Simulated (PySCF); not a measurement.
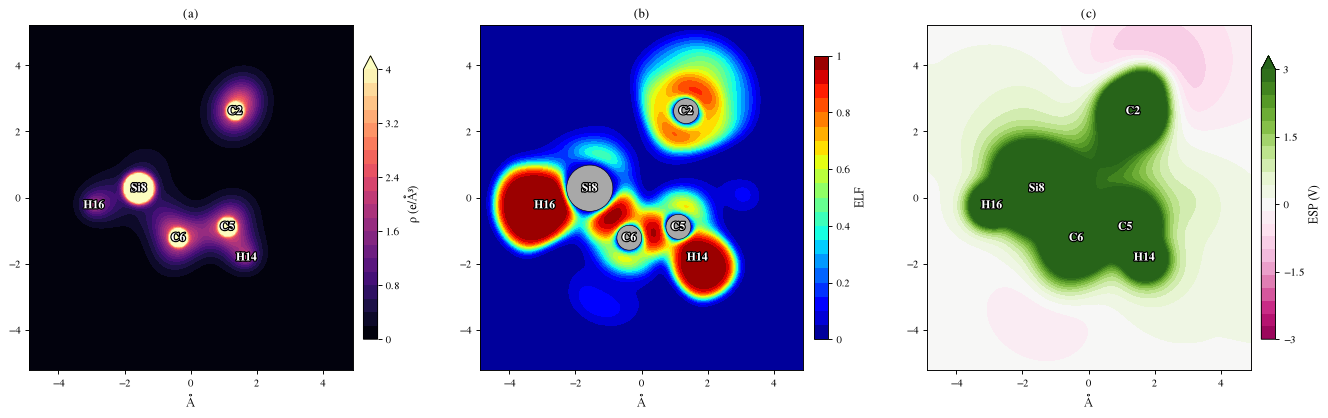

Figure 1: C₅H₁₀ClNSi₂. (a) electron density; (b) electron localisation function; (c) molecular electrostatic potential on the plane of atoms C5, C6 and Si8. Grey discs cover the atomic cores in the ELF map.

Geometry: GFN2-xTB.

Computed with PySCF 2.14.0, PBE0/pcSseg-1, SCF density, gas phase, non-relativistic.

```yaml
atoms:
  - { symbol: N, position_ang: [-0.8229, 1.4538, 3.1786] }
  - { symbol: C, position_ang: [-0.5022, 1.5323, 2.0814] }
  - { symbol: Si, position_ang: [0.0070, 1.6421, 0.2815] }
  - { symbol: C, position_ang: [-1.3094, 0.6896, -0.7062] }
  - { symbol: C, position_ang: [-1.3846, -0.8050, -0.3841] }
  - { symbol: C, position_ang: [-0.1194, -1.5904, -0.7014] }
  - { symbol: Cl, position_ang: [0.3110, -1.3885, -2.4366] }
  - { symbol: Si, position_ang: [1.4378, -1.1286, 0.3174] }
  - { symbol: C, position_ang: [1.6734, 0.7455, 0.1147] }
  - { symbol: H, position_ang: [0.0516, 3.0688, -0.0608] }
  - { symbol: H, position_ang: [-1.1127, 0.8047, -1.7733] }
  - { symbol: H, position_ang: [-2.2950, 1.1235, -0.5271] }
  - { symbol: H, position_ang: [-1.5937, -0.9444, 0.6810] }
  - { symbol: H, position_ang: [-2.2213, -1.2375, -0.9432] }
  - { symbol: H, position_ang: [-0.3382, -2.6547, -0.5952] }
  - { symbol: H, position_ang: [2.5685, -1.8905, -0.2143] }
  - { symbol: H, position_ang: [1.1591, -1.4806, 1.7141] }
  - { symbol: H, position_ang: [2.0849, 0.9531, -0.8721] }
  - { symbol: H, position_ang: [2.3962, 1.1159, 0.8382] }
```

### What do the fields say about this system?

The section cuts through C, Si and H sites. C–C (1.52 Å): the density is about 1.6 e/Å³ at the midpoint; the ELF peaks at about 0.95 between the atoms, as expected for a shared electron pair. C–H (1.10 Å): ρ at the midpoint is about 2 e/Å³; the ELF climbs to about 1 towards the hydrogen, as it does in any bond to H: an ordinary covalent bond to hydrogen. C–Si (1.92 Å): ρ at the midpoint is about 0.92 e/Å³; the ELF peaks at about 1 between the atoms, as expected for a shared electron pair. Si–H (1.46 Å): ρ at the midpoint is about 0.81 e/Å³; the ELF climbs to about 1 towards the hydrogen. Outside the dense part of the molecule the potential is most negative (−1.0 V) near N1, which lies off the plane.

The PBE0/pcSseg-1 NMR shielding run behind this (19 atoms in its input) took 1.9 min of wall time on one thread of Arm Neoverse N1, with a peak memory of 0.99 GiB. The host was shared, so the time is rough.
